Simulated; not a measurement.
# NH₃···C₂H₄O (SMILES N.CC=O): what the fields show

```yaml
atoms:
  - { symbol: N, position_ang: [0.2172, -0.2913, -2.1457] }
  - { symbol: H, position_ang: [0.1782, 0.4411, -2.8438] }
  - { symbol: H, position_ang: [0.1016, -1.1704, -2.6349] }
  - { symbol: H, position_ang: [-0.5894, -0.1742, -1.5385] }
  - { symbol: C, position_ang: [0.6574, 0.1352, 1.2491] }
  - { symbol: C, position_ang: [-0.8281, 0.2110, 1.3495] }
  - { symbol: O, position_ang: [-1.5917, 0.1264, 0.4229] }
  - { symbol: H, position_ang: [1.0869, 1.0570, 1.6559] }
  - { symbol: H, position_ang: [0.9810, -0.0168, 0.2186] }
  - { symbol: H, position_ang: [1.0157, -0.6768, 1.8907] }
  - { symbol: H, position_ang: [-1.2287, 0.3587, 2.3762] }
```

Geometry: PBE0-D4/def2-TZVP.

Method: RKS PBE0-D4/def2-TZVPPD.

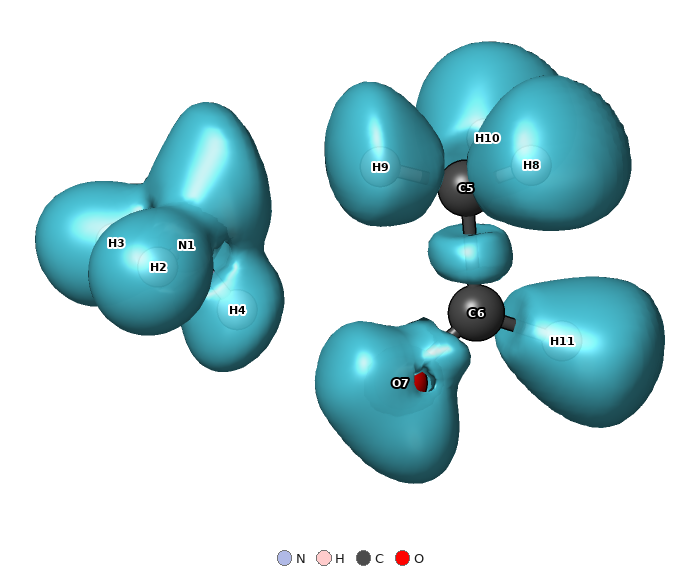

Figure 1. Isosurface of the ELF at 0.75 (cyan), seen at an oblique angle. Only the valence region is drawn (cores and ρ < 0.01 e/Å³ removed).

### What do the ELF domains correspond to?

The surface consists of one region between bonded C–C atoms (shared pairs), four regions around hydrogen nuclei, one region on O in which the atom's valence shell and bonds are merged and one joined region spread over several atoms (H, N), in which their bonds and any lone pairs are merged. Along the contacts the grid gives the following. O7···H4 (2.22 Å): the ELF dips to about 0.05 between them (a closed-shell contact with the geometry of a hydrogen bond). C–O (1.20 Å): the ELF peaks at about 0.85 between the atoms; a short, multiple covalent bond.

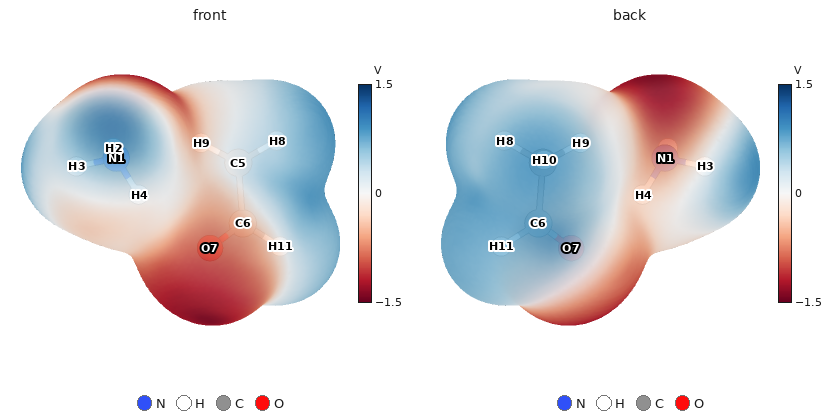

Figure 2. The molecular electrostatic potential painted on the density surface at 0.001 e/bohr³, seen from the front and from behind; red is negative and blue positive.

### Describe the electrostatic potential map.

The most negative region (about −1.4 V) lies over N1 and O7, the most positive (about +0.9 V) over H2 and H3.

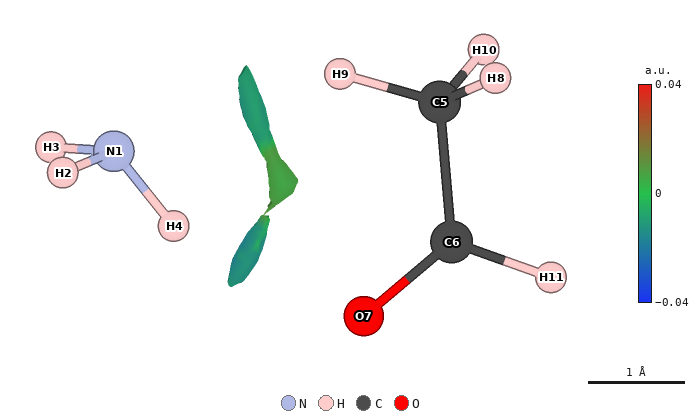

Figure 3. Non-covalent interaction (NCI) plot: the surface where the reduced density gradient is 0.6, for densities under 0.05 a.u., coloured by sign(λ₂)ρ; seen at an oblique angle.

### Which non-covalent interactions does the plot reveal?

H4···O7 (2.2 Å): a hydrogen bond (blue, attractive); between H9 on one side and N1 on the other: a weak contact, attractive (blue-green) on one side and crowded (olive to red) on the other.

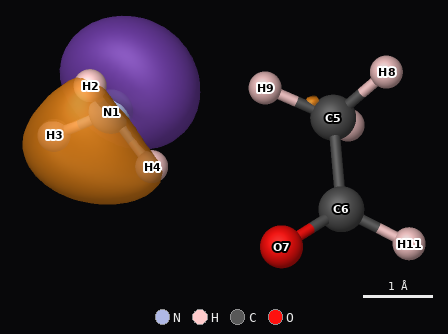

Figure 4. The HOMO at ±0.15 Å⁻³ᐟ² (orange and purple are the two phases), seen at a tilt.

### Describe this orbital and give its energy.

It lies mainly on N1 (about 75 %), H2 (about 5 %), H3 (about 5 %) and H4 (about 5 %); largely a lone pair of N1. Its energy is −7.44 eV.

The PBE0-D4/def2-TZVPPD run behind this (11 atoms in its input) took 2.7 s (wall time) on 4 threads of Arm Neoverse V1. Command: `dft run in.yaml --threads 4 --pin off --events-out ev --progress --plain --max-ram 9574MiB`. The host was shared, and the program was a development build.
